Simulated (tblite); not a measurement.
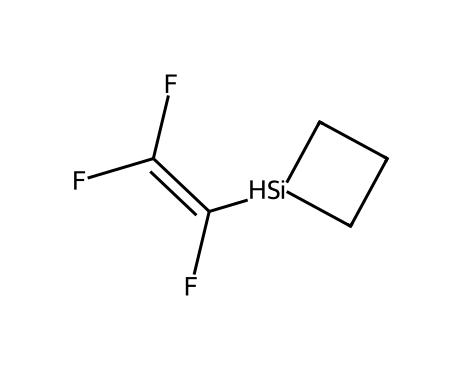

Figure made from data computed with tblite.

A structural formula.

**Transcribe the drawing into SMILES.**

FC(F)=C(F)[SiH]1CCC1

**What is the molecular formula?**

C5H7F3Si.

**An optimisation with GFN2-xTB gave a structure of which point group?**

C1. Other conformers may differ.

Time and hardware: the GFN2-xTB harmonic vibrations run behind this (16 atoms in its input) took 0.51 s of wall time on one thread of Arm Neoverse V2, with a peak memory of 0.18 GiB. The host was shared, so the time is rough.
